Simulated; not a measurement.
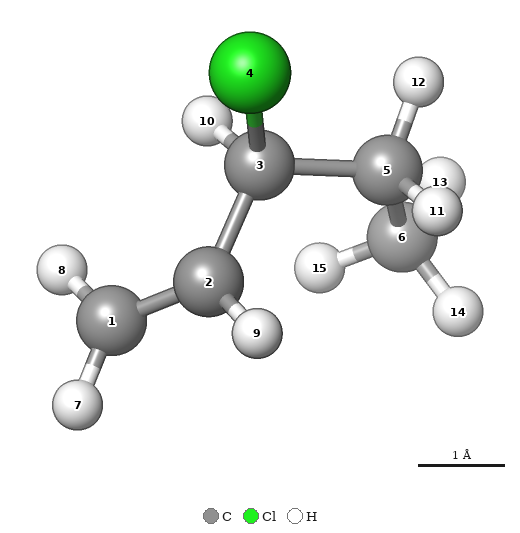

Figure 1. The structure as given in the input (ball-and-stick view, seen at a tilt; atoms are numbered from 1 in the order of the input). Bond lengths as drawn: C–C 1.34 to 1.57 Å, C–Cl 1.88 Å and C–H 1.10 to 1.11 Å.

**Frequency calculation of C5H9Cl**

System: C5H9Cl, SMILES C=CC(Cl)CC.
Method: RKS B3LYP/STO-3G.

It belongs to a series of runs on one base structure; here: vibrations at the highest image of the band. Figures and captions count atoms from 1; the log counts them from 0 in places.

Input
```yaml
crystal:
  periodic: [false, false, false]
  atoms:
    - { symbol: C, position_ang: [-1.925554, 0.390017, 1.270103] }
    - { symbol: C, position_ang: [-1.362485, 0.289698, 0.060195] }
    - { symbol: C, position_ang: [-0.386535, -0.823417, -0.324825] }
    - { symbol: Cl, position_ang: [-1.212807, -1.926572, -1.6005] }
    - { symbol: C, position_ang: [0.959309, -0.298471, -0.92895] }
    - { symbol: C, position_ang: [1.782035, 0.535113, 0.115578] }
    - { symbol: H, position_ang: [-2.616409, 1.205061, 1.519132] }
    - { symbol: H, position_ang: [-1.72085, -0.336337, 2.066894] }
    - { symbol: H, position_ang: [-1.580276, 1.023123, -0.729739] }
    - { symbol: H, position_ang: [-0.192402, -1.484946, 0.542271] }
    - { symbol: H, position_ang: [0.727983, 0.314008, -1.816266] }
    - { symbol: H, position_ang: [1.543452, -1.168955, -1.27125] }
    - { symbol: H, position_ang: [2.766032, 0.076226, 0.290556] }
    - { symbol: H, position_ang: [1.941145, 1.562206, -0.243736] }
    - { symbol: H, position_ang: [1.255463, 0.592547, 1.080037] }
basis:
  gaussian: { orbitals: STO-3G }
hamiltonian:
  xc: b3lyp
phonons: {}
```

Command:
```bash
dft run input.yaml --threads 1 --pin off --max-ram 2048MiB --backend cpu --events-out ev --progress --plain --runs-dir out
```

Log
```
Engine: dft, x86_64-unknown-linux-gnu
Functional definition: B3LYP
  parameter a0 = 0.2
  parameter ax = 0.72
  parameter ac = 0.81
  exchange = (1 - a0 - ax)*slater_x + ax*b88_x + a0*exact_x
  correlation = (1 - ac)*vwn_rpa_c + ac*lyp_c
633 factors; integrals over basis functions are off by at most 1.5e-5 eV
mean field evaluation 1: about -17652.5080 eV, gradient 1.7e1 eV
mean field evaluation 2: about -17651.9410 eV, gradient 2.3e1 eV
mean field evaluation 4: about -17653.6274 eV, gradient 1.6e0 eV
mean field evaluation 8: about -17653.5273 eV, gradient 2.1e-2 eV
mean field -17653.52725954 eV, -648.7551607976 hartree, gradient 2.9e-5 eV, S^2 0.000000; 0 other end points of the search recorded, 0 dependent functions left out
the calculation of the forces begins
reference -17653.52748955 eV, -648.7551692503 hartree; 28, 28 occupied and 15, 15 virtual orbitals, 633 factors
these checks for a lower state are left out or cut short: stability, starts, cluster_reference, orbital_swaps, neighbouring_geometries, increment
633 factors; integrals over basis functions are off by at most 1.5e-5 eV
mean field evaluation 16: about -17653.5271 eV, gradient 8.6e-2 eV
mean field -17653.52711734 eV, -648.7551555717 hartree, gradient 1.5e-6 eV, S^2 0.000000; 0 other end points of the search recorded, 0 dependent functions left out
[... from here on the field's lines of each further geometry are left out, up to the last ...]
the calculation of the forces begins
reference -17653.52739281 eV, -648.7551656952 hartree; 28, 28 occupied and 15, 15 virtual orbitals, 633 factors
these checks for a lower state are left out or cut short: stability, starts, cluster_reference, orbital_swaps, neighbouring_geometries, increment
633 factors; integrals over basis functions are off by at most 1.5e-5 eV
mean field -17653.52715577 eV, -648.7551569840 hartree, gradient 2.6e-6 eV, S^2 0.000000; 0 other end points of the search recorded, 0 dependent functions left out
the calculation of the forces begins
reference -17653.52738578 eV, -648.7551654369 hartree; 28, 28 occupied and 15, 15 virtual orbitals, 633 factors
WARN: phonons: modes at or below zero, which the zero-point energy, F, S and C_V leave out: 1, the lowest at -220.44 cm⁻¹. A minimum has none, and a first-order saddle one
Total energy: -17653.52748955 eV, -648.7551692503 hartree
Atom 0 at    -1.925554     0.390017     1.270103 Å, force    -0.004881    -0.000302    -0.002269 eV/Å
Atom 1 at    -1.362485     0.289698     0.060195 Å, force     0.000361    -0.001630     0.000590 eV/Å
Atom 2 at    -0.386535    -0.823417    -0.324825 Å, force    -0.003121     0.000257     0.000098 eV/Å
Atom 3 at    -1.212807    -1.926572    -1.600500 Å, force     0.000279     0.000887     0.003818 eV/Å
Atom 4 at     0.959309    -0.298471    -0.928950 Å, force     0.000333    -0.001507     0.000465 eV/Å
Atom 5 at     1.782035     0.535113     0.115578 Å, force    -0.004255    -0.006018    -0.006639 eV/Å
Atom 6 at    -2.616409     1.205061     1.519132 Å, force     0.003588    -0.000532    -0.002459 eV/Å
Atom 7 at    -1.720850    -0.336337     2.066894 Å, force    -0.001416    -0.003224     0.003992 eV/Å
Atom 8 at    -1.580276     1.023123    -0.729739 Å, force    -0.000404     0.002775    -0.000568 eV/Å
Atom 9 at    -0.192402    -1.484946     0.542271 Å, force     0.003501     0.004032    -0.000348 eV/Å
Atom 10 at     0.727983     0.314008    -1.816266 Å, force     0.000956     0.003288    -0.000702 eV/Å
Atom 11 at     1.543452    -1.168955    -1.271250 Å, force     0.001768    -0.000083    -0.000110 eV/Å
Atom 12 at     2.766032     0.076226     0.290556 Å, force     0.000882     0.001148     0.001434 eV/Å
Atom 13 at     1.941145     1.562206    -0.243736 Å, force     0.001123     0.000056     0.001420 eV/Å
Atom 14 at     1.255463     0.592547     1.080037 Å, force     0.001286     0.000853     0.001278 eV/Å
Dipole moment:     0.249191     0.341869     0.344793 e Å
Vibrations: -220.44 84.49 106.05 209.16 266.42 302.63 386.27 474.56 674.44 837.09 880.75 974.36 1007.30 1034.49 1098.60 1107.03 1143.29 1214.57 1246.12 1319.73 1343.41 1397.86 1436.66 1479.12 1569.46 1583.77 1665.37 1685.87 1691.34 1831.45 3320.70 3356.38 3379.65 3391.84 3451.86 3462.24 3482.83 3490.36 3543.60 cm⁻¹, zero-point energy 3.777246 eV
```

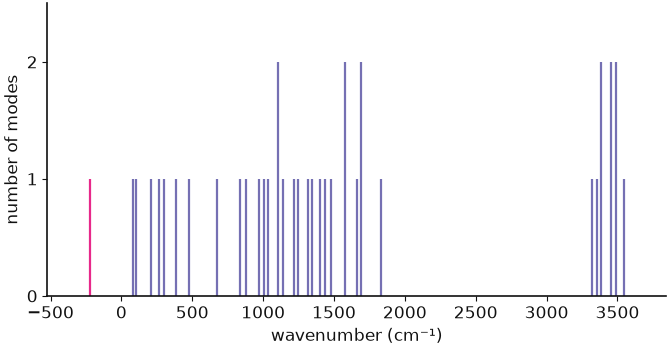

Figure 2. Harmonic vibrational wavenumbers from the force constants; neighbouring modes closer than 17 cm⁻¹ are counted in one stick, and imaginary ones are drawn at negative wavenumbers. 39 modes from 220i to 3544 cm⁻¹, 1 imaginary beyond 8i (220i cm⁻¹): a first-order saddle point, if the geometry is stationary.

Results in brief

```json
{"quantity": "outcome", "value": "converged"}
{"quantity": "total energy", "value": "−17653.5275 eV"}
{"quantity": "mean-field energy", "value": "−17653.5275 eV"}
{"quantity": "largest force (length of the vector)", "value": "0.010 eV/Å"}
{"quantity": "hardware", "value": "1 thread of Intel Xeon (Granite Rapids), 32 GiB of memory available, shared host"}
{"quantity": "wall time", "value": "2.2 min"}
{"quantity": "peak memory", "value": "0.13 GiB"}
```
